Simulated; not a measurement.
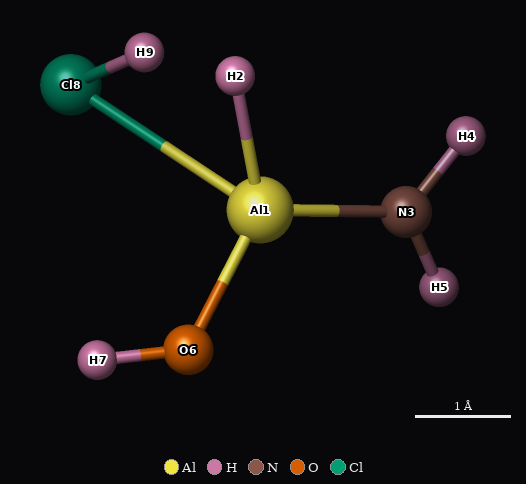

*The input geometry (ball-and-stick view, seen at a tilt; atoms are numbered from 1 in the order of the input). Sticks mark near contacts.*

Bond lengths as drawn: Al–Cl 2.68 Å, Al–H 1.65 Å, Al–N 1.77 Å, Al–O 1.72 Å, Cl–H 1.41 Å, H–N 1.02 Å and H–O 0.97 Å.

## Run report: AlNH₅ClO, molecular dynamics (part 1 of 4)

The run: molecular dynamics of AlNH₅ClO. Method and program: RKS PBE/def2-SVP.

It belongs to a series of runs on one base structure; here: dynamics from the highest image of the converged band. Figures and captions count atoms from 1; the log counts them from 0 in places.

**Input**
```yaml
crystal:
  periodic: [false, false, false]
  atoms:
    - { symbol: Al, position_ang: [0.117726, -0.023431, -0.042941] }
    - { symbol: H, position_ang: [0.303132, -0.307281, 1.576013] }
    - { symbol: "N", position_ang: [1.639894, -0.09797, -0.95116] }
    - { symbol: H, position_ang: [2.563616, -0.20335, -0.528523] }
    - { symbol: H, position_ang: [1.720469, 0.024002, -1.96212] }
    - { symbol: O, position_ang: [-1.380269, -0.278377, -0.842747] }
    - { symbol: H, position_ang: [-2.215984, 0.125899, -0.566823] }
    - { symbol: Cl, position_ang: [-0.310068, 2.285121, 1.257503] }
    - { symbol: H, position_ang: [0.034686, 1.009085, 1.737299] }
basis:
  gaussian: { orbitals: def2-SVP }
hamiltonian:
  xc: pbe
md:
  timestep: 0.5
  n_steps: 200
  ensemble: nve
  temperature: 100.0
  initial_velocities: maxwell_boltzmann
  seed: 7227
```

Machine: 2 threads of Arm Neoverse V2, 24 GiB of memory available, shared host.

Launch command:
```bash
dft run input.yaml --threads 2 --pin off --max-ram 3072MiB --backend cpu --events-out ev --progress --plain --runs-dir out
```

**What the program printed**
```
Engine: dft, aarch64-unknown-linux-gnu
Functional definition: PBE
  parameter kappa = 0.804
  parameter beta = 0.06672455060314922
  exchange = pbe_x(kappa = kappa, mu = beta*pi^2/3)
  correlation = pbe_c(beta = beta)
993 factors; their error is unknown
mean field evaluation 1: about -22704.2058 eV, gradient 8.6e1 eV
mean field evaluation 2: about -22584.9080 eV, gradient 2.1e2 eV
mean field evaluation 4: about -22717.7997 eV, gradient 1.9e1 eV
mean field evaluation 8: about -22718.5826 eV, gradient 2.0e-1 eV
mean field evaluation 16: about -22718.5340 eV, gradient 2.6e-4 eV
mean field -22718.53403159 eV, -834.8907264856 hartree, gradient 4.1e-5 eV, S^2 0.000000; 0 other end points of the search recorded, 0 dependent functions left out
the calculation of the forces begins
reference -22718.53407026 eV, -834.8907279065 hartree; 25, 25 occupied and 64, 64 virtual orbitals, 993 factors
md step     0: t =     0.00 fs  T =   100.0 K  F+E_penalty+E_count = -22718.53403159 eV  E_kin = 0.090482 eV  conserved = -22718.44354959 eV  (28 SCF iters)
these checks for a lower state are left out or cut short: starts, cluster_reference, orbital_swaps, neighbouring_geometries, increment
993 factors; their error is unknown
mean field -22718.53146773 eV, -834.8906322655 hartree, gradient 8.4e-6 eV, S^2 0.000000; 0 other end points of the search recorded, 0 dependent functions left out
the calculation of the forces begins
reference -22718.53150634 eV, -834.8906336843 hartree; 25, 25 occupied and 64, 64 virtual orbitals, 993 factors
md step     1: t =     0.50 fs  T =    97.2 K  F+E_penalty+E_count = -22718.53146773 eV  E_kin = 0.087970 eV  conserved = -22718.44349804 eV  (30 SCF iters)
[... from here on the SCF iterations and repeated set-up lines of each step are left out, up to the last step ...]
md step     2: t =     1.00 fs  T =    89.9 K  F+E_penalty+E_count = -22718.52464362 eV  E_kin = 0.081318 eV  conserved = -22718.44332553 eV  (31 SCF iters)
md step     3: t =     1.50 fs  T =    80.9 K  F+E_penalty+E_count = -22718.51628917 eV  E_kin = 0.073184 eV  conserved = -22718.44310489 eV  (30 SCF iters)
md step     4: t =     2.00 fs  T =    73.9 K  F+E_penalty+E_count = -22718.50983318 eV  E_kin = 0.066887 eV  conserved = -22718.44294646 eV  (31 SCF iters)
md step     5: t =     2.50 fs  T =    71.6 K  F+E_penalty+E_count = -22718.50771746 eV  E_kin = 0.064782 eV  conserved = -22718.44293516 eV  (31 SCF iters)
md step     6: t =     3.00 fs  T =    74.1 K  F+E_penalty+E_count = -22718.51011739 eV  E_kin = 0.067043 eV  conserved = -22718.44307429 eV  (31 SCF iters)
md step     7: t =     3.50 fs  T =    79.1 K  F+E_penalty+E_count = -22718.51489128 eV  E_kin = 0.071607 eV  conserved = -22718.44328383 eV  (31 SCF iters)
md step     8: t =     4.00 fs  T =    83.3 K  F+E_penalty+E_count = -22718.51878538 eV  E_kin = 0.075331 eV  conserved = -22718.44345409 eV  (29 SCF iters)
md step     9: t =     4.50 fs  T =    83.6 K  F+E_penalty+E_count = -22718.51910777 eV  E_kin = 0.075599 eV  conserved = -22718.44350907 eV  (31 SCF iters)
md step    10: t =     5.00 fs  T =    79.0 K  F+E_penalty+E_count = -22718.51491885 eV  E_kin = 0.071481 eV  conserved = -22718.44343738 eV  (31 SCF iters)
md step    11: t =     5.50 fs  T =    70.7 K  F+E_penalty+E_count = -22718.50725509 eV  E_kin = 0.063974 eV  conserved = -22718.44328084 eV  (31 SCF iters)
md step    12: t =     6.00 fs  T =    61.2 K  F+E_penalty+E_count = -22718.49850890 eV  E_kin = 0.055403 eV  conserved = -22718.44310581 eV  (31 SCF iters)
md step    13: t =     6.50 fs  T =    53.5 K  F+E_penalty+E_count = -22718.49139876 eV  E_kin = 0.048424 eV  conserved = -22718.44297508 eV  (31 SCF iters)
md step    14: t =     7.00 fs  T =    49.8 K  F+E_penalty+E_count = -22718.48797176 eV  E_kin = 0.045041 eV  conserved = -22718.44293042 eV  (30 SCF iters)
md step    15: t =     7.50 fs  T =    50.8 K  F+E_penalty+E_count = -22718.48893086 eV  E_kin = 0.045946 eV  conserved = -22718.44298454 eV  (30 SCF iters)
md step    16: t =     8.00 fs  T =    55.6 K  F+E_penalty+E_count = -22718.49342652 eV  E_kin = 0.050307 eV  conserved = -22718.44311995 eV  (31 SCF iters)
md step    17: t =     8.50 fs  T =    61.9 K  F+E_penalty+E_count = -22718.49933985 eV  E_kin = 0.056048 eV  conserved = -22718.44329194 eV  (31 SCF iters)
md step    18: t =     9.00 fs  T =    66.9 K  F+E_penalty+E_count = -22718.50400309 eV  E_kin = 0.060566 eV  conserved = -22718.44343731 eV  (28 SCF iters)
md step    19: t =     9.50 fs  T =    68.2 K  F+E_penalty+E_count = -22718.50520235 eV  E_kin = 0.061710 eV  conserved = -22718.44349222 eV  (29 SCF iters)
md step    20: t =    10.00 fs  T =    64.9 K  F+E_penalty+E_count = -22718.50216434 eV  E_kin = 0.058744 eV  conserved = -22718.44342009 eV  (29 SCF iters)
md step    21: t =    10.50 fs  T =    58.4 K  F+E_penalty+E_count = -22718.49609036 eV  E_kin = 0.052851 eV  conserved = -22718.44323955 eV  (30 SCF iters)
md step    22: t =    11.00 fs  T =    51.7 K  F+E_penalty+E_count = -22718.48982550 eV  E_kin = 0.046794 eV  conserved = -22718.44303127 eV  (29 SCF iters)
md step    23: t =    11.50 fs  T =    48.3 K  F+E_penalty+E_count = -22718.48659944 eV  E_kin = 0.043696 eV  conserved = -22718.44290312 eV  (31 SCF iters)
md step    24: t =    12.00 fs  T =    50.2 K  F+E_penalty+E_count = -22718.48838364 eV  E_kin = 0.045457 eV  conserved = -22718.44292631 eV  (30 SCF iters)
md step    25: t =    12.50 fs  T =    57.2 K  F+E_penalty+E_count = -22718.49482098 eV  E_kin = 0.051734 eV  conserved = -22718.44308746 eV  (30 SCF iters)
md step    26: t =    13.00 fs  T =    66.5 K  F+E_penalty+E_count = -22718.50342557 eV  E_kin = 0.060127 eV  conserved = -22718.44329858 eV  (29 SCF iters)
md step    27: t =    13.50 fs  T =    74.6 K  F+E_penalty+E_count = -22718.51091073 eV  E_kin = 0.067456 eV  conserved = -22718.44345480 eV  (30 SCF iters)
md step    28: t =    14.00 fs  T =    78.8 K  F+E_penalty+E_count = -22718.51479412 eV  E_kin = 0.071301 eV  conserved = -22718.44349273 eV  (30 SCF iters)
md step    29: t =    14.50 fs  T =    78.5 K  F+E_penalty+E_count = -22718.51440164 eV  E_kin = 0.070990 eV  conserved = -22718.44341185 eV  (30 SCF iters)
md step    30: t =    15.00 fs  T =    74.8 K  F+E_penalty+E_count = -22718.51091661 eV  E_kin = 0.067657 eV  conserved = -22718.44325926 eV  (30 SCF iters)
md step    31: t =    15.50 fs  T =    70.3 K  F+E_penalty+E_count = -22718.50667592 eV  E_kin = 0.063576 eV  conserved = -22718.44309968 eV  (30 SCF iters)
md step    32: t =    16.00 fs  T =    67.6 K  F+E_penalty+E_count = -22718.50416188 eV  E_kin = 0.061172 eV  conserved = -22718.44298991 eV  (29 SCF iters)
md step    33: t =    16.50 fs  T =    68.7 K  F+E_penalty+E_count = -22718.50509662 eV  E_kin = 0.062132 eV  conserved = -22718.44296439 eV  (29 SCF iters)
md step    34: t =    17.00 fs  T =    73.9 K  F+E_penalty+E_count = -22718.50988193 eV  E_kin = 0.066852 eV  conserved = -22718.44303033 eV  (29 SCF iters)
md step    35: t =    17.50 fs  T =    82.1 K  F+E_penalty+E_count = -22718.51747990 eV  E_kin = 0.074312 eV  conserved = -22718.44316759 eV  (29 SCF iters)
md step    36: t =    18.00 fs  T =    91.1 K  F+E_penalty+E_count = -22718.52573983 eV  E_kin = 0.082408 eV  conserved = -22718.44333177 eV  (29 SCF iters)
md step    37: t =    18.50 fs  T =    98.0 K  F+E_penalty+E_count = -22718.53211444 eV  E_kin = 0.088652 eV  conserved = -22718.44346232 eV  (28 SCF iters)
md step    38: t =    19.00 fs  T =   100.7 K  F+E_penalty+E_count = -22718.53461775 eV  E_kin = 0.091117 eV  conserved = -22718.44350034 eV  (29 SCF iters)
md step    39: t =    19.50 fs  T =    98.7 K  F+E_penalty+E_count = -22718.53273289 eV  E_kin = 0.089318 eV  conserved = -22718.44341531 eV  (30 SCF iters)
md step    40: t =    20.00 fs  T =    93.5 K  F+E_penalty+E_count = -22718.52784826 eV  E_kin = 0.084616 eV  conserved = -22718.44323194 eV  (29 SCF iters)
md step    41: t =    20.50 fs  T =    88.2 K  F+E_penalty+E_count = -22718.52284258 eV  E_kin = 0.079811 eV  conserved = -22718.44303151 eV  (30 SCF iters)
md step    42: t =    21.00 fs  T =    86.1 K  F+E_penalty+E_count = -22718.52081892 eV  E_kin = 0.077903 eV  conserved = -22718.44291554 eV  (29 SCF iters)
md step    43: t =    21.50 fs  T =    89.1 K  F+E_penalty+E_count = -22718.52356297 eV  E_kin = 0.080619 eV  conserved = -22718.44294415 eV  (30 SCF iters)
md step    44: t =    22.00 fs  T =    96.8 K  F+E_penalty+E_count = -22718.53063794 eV  E_kin = 0.087542 eV  conserved = -22718.44309633 eV  (30 SCF iters)
md step    45: t =    22.50 fs  T =   106.6 K  F+E_penalty+E_count = -22718.53969833 eV  E_kin = 0.096413 eV  conserved = -22718.44328547 eV  (29 SCF iters)
md step    46: t =    23.00 fs  T =   115.4 K  F+E_penalty+E_count = -22718.54779700 eV  E_kin = 0.104381 eV  conserved = -22718.44341569 eV  (30 SCF iters)
md step    47: t =    23.50 fs  T =   120.9 K  F+E_penalty+E_count = -22718.55285627 eV  E_kin = 0.109423 eV  conserved = -22718.44343344 eV  (30 SCF iters)
md step    48: t =    24.00 fs  T =   122.9 K  F+E_penalty+E_count = -22718.55452239 eV  E_kin = 0.111179 eV  conserved = -22718.44334316 eV  (30 SCF iters)
md step    49: t =    24.50 fs  T =   122.6 K  F+E_penalty+E_count = -22718.55413657 eV  E_kin = 0.110946 eV  conserved = -22718.44319090 eV  (29 SCF iters)
md step    50: t =    25.00 fs  T =   122.7 K  F+E_penalty+E_count = -22718.55404411 eV  E_kin = 0.111007 eV  conserved = -22718.44303680 eV  (30 SCF iters)
md step    51: t =    25.50 fs  T =   125.7 K  F+E_penalty+E_count = -22718.55665620 eV  E_kin = 0.113723 eV  conserved = -22718.44293307 eV  (29 SCF iters)
md step    52: t =    26.00 fs  T =   133.4 K  F+E_penalty+E_count = -22718.56361638 eV  E_kin = 0.120704 eV  conserved = -22718.44291218 eV  (28 SCF iters)
md step    53: t =    26.50 fs  T =   146.2 K  F+E_penalty+E_count = -22718.57527579 eV  E_kin = 0.132293 eV  conserved = -22718.44298240 eV  (29 SCF iters)
md step    54: t =    27.00 fs  T =   162.9 K  F+E_penalty+E_count = -22718.59056330 eV  E_kin = 0.147437 eV  conserved = -22718.44312636 eV  (29 SCF iters)
md step    55: t =    27.50 fs  T =   181.2 K  F+E_penalty+E_count = -22718.60727459 eV  E_kin = 0.163972 eV  conserved = -22718.44330228 eV  (29 SCF iters)
md step    56: t =    28.00 fs  T =   198.2 K  F+E_penalty+E_count = -22718.62275103 eV  E_kin = 0.179300 eV  conserved = -22718.44345053 eV  (29 SCF iters)
md step    57: t =    28.50 fs  T =   211.4 K  F+E_penalty+E_count = -22718.63482463 eV  E_kin = 0.191313 eV  conserved = -22718.44351121 eV  (28 SCF iters)
md step    58: t =    29.00 fs  T =   220.3 K  F+E_penalty+E_count = -22718.64274485 eV  E_kin = 0.199295 eV  conserved = -22718.44345029 eV  (29 SCF iters)
md step    59: t =    29.50 fs  T =   225.9 K  F+E_penalty+E_count = -22718.64766974 eV  E_kin = 0.204384 eV  conserved = -22718.44328594 eV  (29 SCF iters)
md step    60: t =    30.00 fs  T =   231.3 K  F+E_penalty+E_count = -22718.65234487 eV  E_kin = 0.209254 eV  conserved = -22718.44309062 eV  (29 SCF iters)
md step    61: t =    30.50 fs  T =   239.8 K  F+E_penalty+E_count = -22718.65996469 eV  E_kin = 0.217008 eV  conserved = -22718.44295700 eV  (28 SCF iters)
md step    62: t =    31.00 fs  T =   254.0 K  F+E_penalty+E_count = -22718.67275284 eV  E_kin = 0.229811 eV  conserved = -22718.44294163 eV  (29 SCF iters)
md step    63: t =    31.50 fs  T =   274.1 K  F+E_penalty+E_count = -22718.69108519 eV  E_kin = 0.248052 eV  conserved = -22718.44303309 eV  (27 SCF iters)
md step    64: t =    32.00 fs  T =   298.9 K  F+E_penalty+E_count = -22718.71363680 eV  E_kin = 0.270468 eV  conserved = -22718.44316862 eV  (28 SCF iters)
md step    65: t =    32.50 fs  T =   326.1 K  F+E_penalty+E_count = -22718.73831955 eV  E_kin = 0.295038 eV  conserved = -22718.44328118 eV  (29 SCF iters)
md step    66: t =    33.00 fs  T =   353.7 K  F+E_penalty+E_count = -22718.76332451 eV  E_kin = 0.319990 eV  conserved = -22718.44333446 eV  (29 SCF iters)
md step    67: t =    33.50 fs  T =   380.6 K  F+E_penalty+E_count = -22718.78772906 eV  E_kin = 0.344403 eV  conserved = -22718.44332640 eV  (30 SCF iters)
md step    68: t =    34.00 fs  T =   407.0 K  F+E_penalty+E_count = -22718.81157688 eV  E_kin = 0.368302 eV  conserved = -22718.44327461 eV  (29 SCF iters)
md step    69: t =    34.50 fs  T =   433.7 K  F+E_penalty+E_count = -22718.83562589 eV  E_kin = 0.392423 eV  conserved = -22718.44320304 eV  (28 SCF iters)
md step    70: t =    35.00 fs  T =   461.8 K  F+E_penalty+E_count = -22718.86096506 eV  E_kin = 0.417828 eV  conserved = -22718.44313718 eV  (28 SCF iters)
md step    71: t =    35.50 fs  T =   492.4 K  F+E_penalty+E_count = -22718.88859821 eV  E_kin = 0.445497 eV  conserved = -22718.44310111 eV  (29 SCF iters)
md step    72: t =    36.00 fs  T =   526.0 K  F+E_penalty+E_count = -22718.91905943 eV  E_kin = 0.475948 eV  conserved = -22718.44311136 eV  (28 SCF iters)
md step    73: t =    36.50 fs  T =   562.5 K  F+E_penalty+E_count = -22718.95216107 eV  E_kin = 0.508992 eV  conserved = -22718.44316886 eV  (28 SCF iters)
md step    74: t =    37.00 fs  T =   600.9 K  F+E_penalty+E_count = -22718.98699745 eV  E_kin = 0.543744 eV  conserved = -22718.44325359 eV  (28 SCF iters)
md step    75: t =    37.50 fs  T =   639.8 K  F+E_penalty+E_count = -22719.02227555 eV  E_kin = 0.578947 eV  conserved = -22718.44332830 eV  (29 SCF iters)
md step    76: t =    38.00 fs  T =   678.1 K  F+E_penalty+E_count = -22719.05689964 eV  E_kin = 0.613545 eV  conserved = -22718.44335510 eV  (29 SCF iters)
md step    77: t =    38.50 fs  T =   715.3 K  F+E_penalty+E_count = -22719.09054523 eV  E_kin = 0.647223 eV  conserved = -22718.44332198 eV  (27 SCF iters)
md step    78: t =    39.00 fs  T =   752.2 K  F+E_penalty+E_count = -22719.12383133 eV  E_kin = 0.680571 eV  conserved = -22718.44326056 eV  (29 SCF iters)
md step    79: t =    39.50 fs  T =   789.8 K  F+E_penalty+E_count = -22719.15783237 eV  E_kin = 0.714597 eV  conserved = -22718.44323514 eV  (28 SCF iters)
md step    80: t =    40.00 fs  T =   828.7 K  F+E_penalty+E_count = -22719.19312798 eV  E_kin = 0.749836 eV  conserved = -22718.44329231 eV  (28 SCF iters)
md step    81: t =    40.50 fs  T =   868.4 K  F+E_penalty+E_count = -22719.22913740 eV  E_kin = 0.785732 eV  conserved = -22718.44340563 eV  (28 SCF iters)
md step    82: t =    41.00 fs  T =   907.4 K  F+E_penalty+E_count = -22719.26450312 eV  E_kin = 0.821021 eV  conserved = -22718.44348190 eV  (26 SCF iters)
md step    83: t =    41.50 fs  T =   944.9 K  F+E_penalty+E_count = -22719.29838827 eV  E_kin = 0.854936 eV  conserved = -22718.44345184 eV  (27 SCF iters)
md step    84: t =    42.00 fs  T =   981.4 K  F+E_penalty+E_count = -22719.33138493 eV  E_kin = 0.888021 eV  conserved = -22718.44336357 eV  (29 SCF iters)
md step    85: t =    42.50 fs  T =  1018.4 K  F+E_penalty+E_count = -22719.36477886 eV  E_kin = 0.921432 eV  conserved = -22718.44334722 eV  (28 SCF iters)
md step    86: t =    43.00 fs  T =  1055.7 K  F+E_penalty+E_count = -22719.39872239 eV  E_kin = 0.955258 eV  conserved = -22718.44346393 eV  (28 SCF iters)
md step    87: t =    43.50 fs  T =  1091.7 K  F+E_penalty+E_count = -22719.43142265 eV  E_kin = 0.987798 eV  conserved = -22718.44362484 eV  (28 SCF iters)
md step    88: t =    44.00 fs  T =  1123.7 K  F+E_penalty+E_count = -22719.46044174 eV  E_kin = 1.016754 eV  conserved = -22718.44368818 eV  (28 SCF iters)
md step    89: t =    44.50 fs  T =  1150.7 K  F+E_penalty+E_count = -22719.48477276 eV  E_kin = 1.041174 eV  conserved = -22718.44359886 eV  (29 SCF iters)
md step    90: t =    45.00 fs  T =  1174.0 K  F+E_penalty+E_count = -22719.50569773 eV  E_kin = 1.062279 eV  conserved = -22718.44341914 eV  (29 SCF iters)
md step    91: t =    45.50 fs  T =  1196.5 K  F+E_penalty+E_count = -22719.52590905 eV  E_kin = 1.082648 eV  conserved = -22718.44326120 eV  (29 SCF iters)
md step    92: t =    46.00 fs  T =  1220.8 K  F+E_penalty+E_count = -22719.54781545 eV  E_kin = 1.104602 eV  conserved = -22718.44321365 eV  (29 SCF iters)
md step    93: t =    46.50 fs  T =  1247.6 K  F+E_penalty+E_count = -22719.57215382 eV  E_kin = 1.128847 eV  conserved = -22718.44330640 eV  (29 SCF iters)
md step    94: t =    47.00 fs  T =  1275.4 K  F+E_penalty+E_count = -22719.59749866 eV  E_kin = 1.153990 eV  conserved = -22718.44350912 eV  (28 SCF iters)
md step    95: t =    47.50 fs  T =  1300.8 K  F+E_penalty+E_count = -22719.62072762 eV  E_kin = 1.176981 eV  conserved = -22718.44374711 eV  (28 SCF iters)
md step    96: t =    48.00 fs  T =  1319.9 K  F+E_penalty+E_count = -22719.63820941 eV  E_kin = 1.194287 eV  conserved = -22718.44392256 eV  (28 SCF iters)
md step    97: t =    48.50 fs  T =  1330.0 K  F+E_penalty+E_count = -22719.64736709 eV  E_kin = 1.203428 eV  conserved = -22718.44393911 eV  (27 SCF iters)
md step    98: t =    49.00 fs  T =  1331.1 K  F+E_penalty+E_count = -22719.64818035 eV  E_kin = 1.204439 eV  conserved = -22718.44374158 eV  (28 SCF iters)
md step    99: t =    49.50 fs  T =  1326.9 K  F+E_penalty+E_count = -22719.64395252 eV  E_kin = 1.200571 eV  conserved = -22718.44338102 eV  (28 SCF iters)
md step   100: t =    50.00 fs  T =  1323.3 K  F+E_penalty+E_count = -22719.64036686 eV  E_kin = 1.197306 eV  conserved = -22718.44306091 eV  (28 SCF iters)
md step   101: t =    50.50 fs  T =  1325.4 K  F+E_penalty+E_count = -22719.64230935 eV  E_kin = 1.199266 eV  conserved = -22718.44304332 eV  (28 SCF iters)
md step   102: t =    51.00 fs  T =  1333.5 K  F+E_penalty+E_count = -22719.65000383 eV  E_kin = 1.206596 eV  conserved = -22718.44340802 eV  (28 SCF iters)
md step   103: t =    51.50 fs  T =  1341.7 K  F+E_penalty+E_count = -22719.65793964 eV  E_kin = 1.214017 eV  conserved = -22718.44392253 eV  (28 SCF iters)
md step   104: t =    52.00 fs  T =  1341.8 K  F+E_penalty+E_count = -22719.65832271 eV  E_kin = 1.214087 eV  conserved = -22718.44423585 eV  (28 SCF iters)
md step   105: t =    52.50 fs  T =  1328.6 K  F+E_penalty+E_count = -22719.64630606 eV  E_kin = 1.202137 eV  conserved = -22718.44416941 eV  (28 SCF iters)
md step   106: t =    53.00 fs  T =  1303.0 K  F+E_penalty+E_count = -22719.62279060 eV  E_kin = 1.178991 eV  conserved = -22718.44379931 eV  (28 SCF iters)
```

Time and hardware: the PBE/def2-SVP dynamics run behind this (9 atoms in its input) needed 4.6 min of wall time on 2 threads of Arm Neoverse V2. The machine was shared, so the time is rough. The program was a development build.
